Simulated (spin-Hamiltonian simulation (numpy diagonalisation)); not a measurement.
# Powder EPR of a spin-3/2 vacancy at 9.4 GHz

The curve is the simulated first-derivative EPR signal of a vacancy with spin 3/2 in a powder at 9.4 GHz. The parameters are chosen ones, not those of a real sample.

| parameter | value |
| --- | --- |
| electron spin S | 3/2 |
| g along x, y, z | 2.0026, 2.0026, 2.0026 |
| D, E (MHz) | 14.3, 0 |
| A(¹³C) along x, y, z (MHz) | 73.3, 73.3, 123 |
| isotopes | natural (1.1 % ¹³C) |
| neighbouring atoms | 4 × H, 37.0 MHz (isotropic) and a dipolar part of 10.0 MHz to ¹H |
| microwave frequency (GHz) | 9.4 |
| line width, peak to peak (mT) | 0.2 |

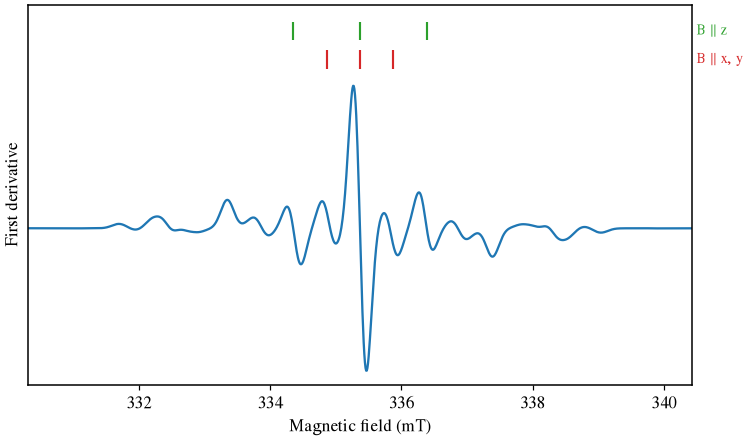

The marks above the curve show where single crystallites absorb with the field along the named axis, hyperfine splitting left out, without the splitting by neighbouring nuclei.

**How does the size of D show in the marks for a field along z?** The three marks are 1.0 mT apart. Their step is 2|D|/(g μ_B), so |D| = 14.3 MHz.
